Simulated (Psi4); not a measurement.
# CH3NS (thioformamide) at TPSSh/aug-cc-pVDZ

Aim: the energy change on altering one bond length of CH3NS (thioformamide) at TPSSh/aug-cc-pVDZ, from 2 runs. 

The calculation is run with Psi4 1.11.

## (1) The molecule

CH3NS: 6 atoms, total charge 0, spin state singlet. As SMILES, `NC=S`. Geometry: relaxed at PBE0-D4/def2-TZVP. This is one conformer, not always the lowest.

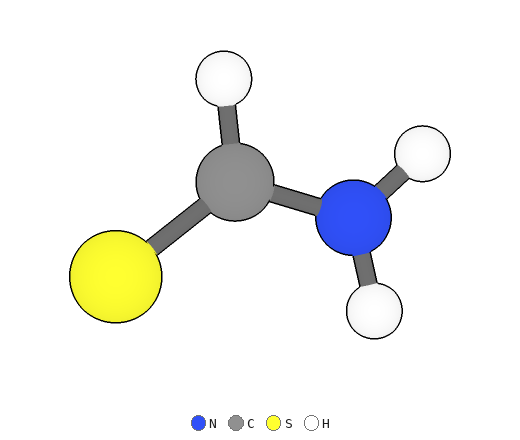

The structure, seen from a chosen angle (nitrogen blue, carbon grey, sulfur yellow, hydrogen white).

## (2) Energy and forces at TPSSh/aug-cc-pVDZ

File calc.in:

```
memory 2.2 GB

molecule geom {
  0 1
  N     -0.636300    -0.048520    -0.353380
  C      0.513110     0.141070     0.297200
  S      1.569440    -1.020450     0.735440
  H     -0.905950    -0.983900    -0.612500
  H     -1.239950     0.718840    -0.591650
  H      0.699650     1.192950     0.524900
  symmetry c1
  no_reorient
  no_com
}

set basis aug-cc-pVDZ
set reference rks
set puream true
set e_convergence 1e-09
set d_convergence 1e-08
set scf_type pk
set dft_radial_points 99
set dft_spherical_points 590

e, wfn = gradient("tpssh", return_wfn=True)
oeprop(wfn, "WIBERG_LOWDIN_INDICES", "MULLIKEN_CHARGES", "QUADRUPOLE", title="TPSSH")
print_variables()
```

The run is started by

```
psi4 -n 1 calc.in calc.out
```

calc.out:

```text
[...]
  Running in c1 symmetry.
[...]
  Nuclear repulsion =   95.091829902267335
[...]
  Multiplicity = 1
[...]
  Nalpha       = 16
  Nbeta        = 16
[...]
    Number of basis functions: 100
[...]
   @RKS iter   1:  -492.52415463494583    1.57710e-02   8.64099e-03 DIIS/ADIIS
[...]
   @RKS iter  12:  -492.89053932422144   -5.68434e-13   2.69513e-09 DIIS
[...]
  @RKS Final Energy:  -492.89053932422144
   => Energetics <=
    Nuclear Repulsion Energy =             95.0918299022673352
    One-Electron Energy =                -866.0663485330278490
    Two-Electron Energy =                 313.4574173212311052
    DFT Exchange-Correlation Energy =     -35.3734380146920770
    Empirical Dispersion Energy =           0.0000000000000000
    VV10 Nonlocal Energy =                  0.0000000000000000
    Total Energy =                       -492.8905393242214359
[...]
  -Total Gradient:
     Atom            X                  Y                   Z
    ------   -----------------  -----------------  -----------------
       1        0.006078067974     0.001569102165     0.003508580463
       2        0.000206801628    -0.011126442640    -0.001221097430
       3       -0.011741776696     0.013042542693    -0.004856385517
       4        0.002129075781     0.004813083192     0.001741070898
       5        0.003910153238    -0.004190180217     0.001633156843
       6       -0.000588906526    -0.004109208988    -0.000809053236
[...]
 Multipole Moments:
 ------------------------------------------------------------------------------------
     Multipole            Electronic (a.u.)      Nuclear  (a.u.)        Total (a.u.)
 ------------------------------------------------------------------------------------
 L = 1.  Multiply by 2.5417464519 to convert [e a0] to [Debye]
 Dipole X            :        -43.5185522           42.1207670           -1.3977852
 Dipole Y            :         28.9581161          -28.1428030            0.8153131
 Dipole Z            :        -20.3143815           19.6481061           -0.6662754
 Magnitude           :                                                    1.7499890
 L = 2.  Multiply by 1.3450342976 to convert [e a0^2] to [Debye ang]
 Quadrupole XX       :       -187.6575749          166.6681564          -20.9894185
 Quadrupole XY       :         87.6940935          -86.2035597            1.4905338
[...]
  Mulliken Charges: (a.u.)
   Center  Symbol    Alpha    Beta     Spin     Total
       1     N     3.45405  3.45405  0.00000  0.09191
       2     C     2.77340  2.77340  0.00000  0.45320
       3     S     8.07180  8.07180  0.00000 -0.14359
       4     H     0.51867  0.51867  0.00000 -0.03735
       5     H     0.51303  0.51303  0.00000 -0.02605
       6     H     0.66905  0.66905  0.00000 -0.33811
   Total alpha = 16.00000, Total beta = 16.00000, Total charge = -0.00000
  Wiberg Bond Indices using Orthogonal Lowdin Orbitals:
[...]
```

Wall time 53 s (1 thread of Intel Xeon Platinum 8488C (Sapphire Rapids), shared host); peak memory 1.3 GiB.

## (3) The distorted shape: a single-point energy at TPSSh/aug-cc-pVDZ

File calc.py:

```python
import psi4

psi4.set_memory('2200 MB')
psi4.set_num_threads(1)
psi4.core.set_output_file('psi4.out', False)

geom = psi4.geometry("""
N     -1.210969    -0.143309    -0.678650
C      0.513110     0.141070     0.297200
S      1.569440    -1.020450     0.735440
H     -1.480619    -1.078689    -0.937770
H     -1.814619     0.624051    -0.916920
H      0.699650     1.192950     0.524900
symmetry c1
no_reorient
no_com
""")

options = {'basis': 'aug-cc-pVDZ', 'puream': True, 'e_convergence': 1e-09, 'd_convergence': 1e-08, 'scf_type': 'pk', 'dft_radial_points': 99, 'dft_spherical_points': 590}
psi4.set_options(options)

e_tot, wfn = psi4.energy("tpssh", molecule=geom, return_wfn=True)
print(f'total energy {e_tot:.8f} hartree = {e_tot * 27.211386:.5f} eV')
```

The run is started by

```
python calc.py
```

psi4.out:

```text
[...]
  Running in c1 symmetry.
[...]
  Nuclear repulsion =   83.310066137333123
[...]
  Multiplicity = 1
[...]
  Nalpha       = 16
  Nbeta        = 16
[...]
    Number of basis functions: 100
[...]
   @RKS iter   1:  -492.16263671820707   -1.26219e-01   1.08085e-02 ADIIS/DIIS
[...]
   @RKS iter  13:  -492.77432946920248   -3.18323e-11   6.54921e-09 DIIS
[...]
    Orbital Energies [Eh]
    ---------------------
    Doubly Occupied:
       1A    -88.757306     2A    -14.271664     3A    -10.262584
       4A     -7.890286     5A     -5.840279     6A     -5.838552
       7A     -5.832194     8A     -0.807257     9A     -0.775896
      10A     -0.579623    11A     -0.469908    12A     -0.415943
      13A     -0.376322    14A     -0.323856    15A     -0.249680
      16A     -0.223289
[...]
  @RKS Final Energy:  -492.77432946920248
   => Energetics <=
    Nuclear Repulsion Energy =             83.3100661373331235
    One-Electron Energy =                -842.3345735607559845
    Two-Electron Energy =                 301.4205969833717518
    DFT Exchange-Correlation Energy =     -35.1704190291514038
    Empirical Dispersion Energy =           0.0000000000000000
    VV10 Nonlocal Energy =                  0.0000000000000000
    Total Energy =                       -492.7743294692024847
[...]
 Multipole Moments:
 ------------------------------------------------------------------------------------
     Multipole            Electronic (a.u.)      Nuclear  (a.u.)        Total (a.u.)
 ------------------------------------------------------------------------------------
 L = 1.  Multiply by 2.5417464519 to convert [e a0] to [Debye]
 Dipole X            :        -32.5083338           32.3470638           -0.1612699
 Dipole Y            :         30.1735258          -29.7549303            0.4185955
 Dipole Z            :        -14.1542420           14.1160652           -0.0381768
 Magnitude           :                                                    0.4502085
[...]
```

On the terminal:

```text
total energy -492.77432947 hartree = -13409.07249 eV
```

Run time: 43 s. Hardware: 1 thread of Intel Xeon Platinum 8488C (Sapphire Rapids), shared host; peak memory 1.3 GiB.

## (4) Summary of results

Level: TPSSh/aug-cc-pVDZ.

| quantity | value |
| --- | --- |
| first shape: total energy | -492.89054 Eh |
| first shape: dipole moment | 4.45 D |
| first shape: HOMO energy | -5.65 eV |
| first shape: LUMO energy | -1.51 eV |
| first shape: HOMO–LUMO gap | 4.14 eV |
| first shape: largest force on an atom | 0.936 eV/Å |
| distorted shape: total energy | -492.77433 Eh |
| distorted shape: dipole moment | 1.14 D |
| distorted shape: HOMO energy | -6.08 eV |
| distorted shape: LUMO energy | -3.07 eV |
| distorted shape: HOMO–LUMO gap | 3.00 eV |
| energy change with the N1–C2 bond stretched from 1.334 to 2.001 Å | 3.162 eV |

In words: With the N1–C2 bond stretched from 1.334 to 2.001 Å the energy rises by 3.16 eV (73 kcal/mol). The first shape isn't relaxed at this level, so the change isn't measured from a minimum. A restricted reference can't describe the breaking bond well at this length. The largest force (first shape) is 0.94 eV/Å: the shape isn't a stationary point for this species at this level. Mulliken charges (first shape) run from -0.34 on H6 to +0.45 on C2; in a basis this large or diffuse they mean little.
